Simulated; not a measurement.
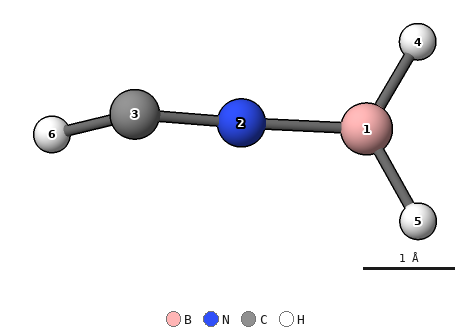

Fig. 1: The structure as given in the input (ball-and-stick view, seen at a tilt; atoms are numbered from 1 in the order of the input). Bond lengths as drawn: B–H 1.20 Å, B–N 1.39 Å, C–H 1.10 Å and C–N 1.21 Å.

# CH$_{3}$BN: single-point calculation

The run: single-point calculation of CH$_{3}$BN, multiplicity 2. Method and program: BLYP/def2-SVP, UKS.

The geometry was optimised with B3LYP/def2-SVP.

Input file
```yaml
crystal:
  periodic: [false, false, false]
  atoms:
    - {symbol: B, position_ang: [-0.868480, 1.720435, -0.107880]}
    - {symbol: N, position_ang: [-0.577020, 0.357595, -0.132536]}
    - {symbol: C, position_ang: [-0.226586, -0.796452, -0.125378]}
    - {symbol: H, position_ang: [-1.268433, 2.202076, 0.921553]}
    - {symbol: H, position_ang: [-0.717881, 2.356850, -1.119794]}
    - {symbol: H, position_ang: [-0.750001, -1.743305, -0.338165]}
basis:
  gaussian: {orbitals: def2-SVP}
hamiltonian: {xc: {name: BLYP}}
magnetization: {spin_polarized: true, initial_magnetization: 1}
```

Machine: 1 thread of Arm Neoverse V2, 24 GiB of memory available, shared host.

Launch command:
```bash
dft run run.yaml --threads 1 --pin off --max-ram 3480MiB --events-out events.jsonl --progress --plain --runs-dir runs
```

Output
```
Functional definition: BLYP
  name "BLYP"
  parameter beta = 0.0042
  parameter a = 0.04918
  parameter b = 0.132
  parameter c = 0.2533
  parameter d = 0.349
  exchange = b88_x(beta = beta)
  correlation = lyp_c(a = a, b = b, c = c, d = d)
658 factors; their error is unknown
mean field evaluation 1: about -3241.8803 eV, gradient 3.1e1 eV
mean field evaluation 2: about -3225.1578 eV, gradient 6.5e1 eV
mean field evaluation 4: about -3246.6077 eV, gradient 5.5e0 eV
mean field evaluation 8: about -3246.7773 eV, gradient 9.2e-2 eV
mean field evaluation 16: about -3246.7774 eV, gradient 4.0e-5 eV
mean field -3246.77739000 eV, -119.3168683376 hartree, gradient 4.0e-5 eV, S^2 0.754613; 0 other end points of the search recorded, 0 dependent functions left out
reference -3246.77765953 eV, -119.3168782428 hartree; 11, 10 occupied and 46, 47 virtual orbitals, 658 factors
Total energy: -3246.77765953 eV, -119.3168782428 hartree
```

Key numbers

```json
{"quantity": "outcome", "value": "converged"}
{"quantity": "total energy", "value": "−119.316878 hartree"}
{"quantity": "basis functions", "value": "57"}
{"quantity": "⟨S²⟩", "value": "0.755"}
{"quantity": "SCF solution under orbital rotations", "value": "stable"}
{"quantity": "wall time", "value": "1.1 s"}
{"quantity": "peak memory", "value": "0.093 GiB"}
```
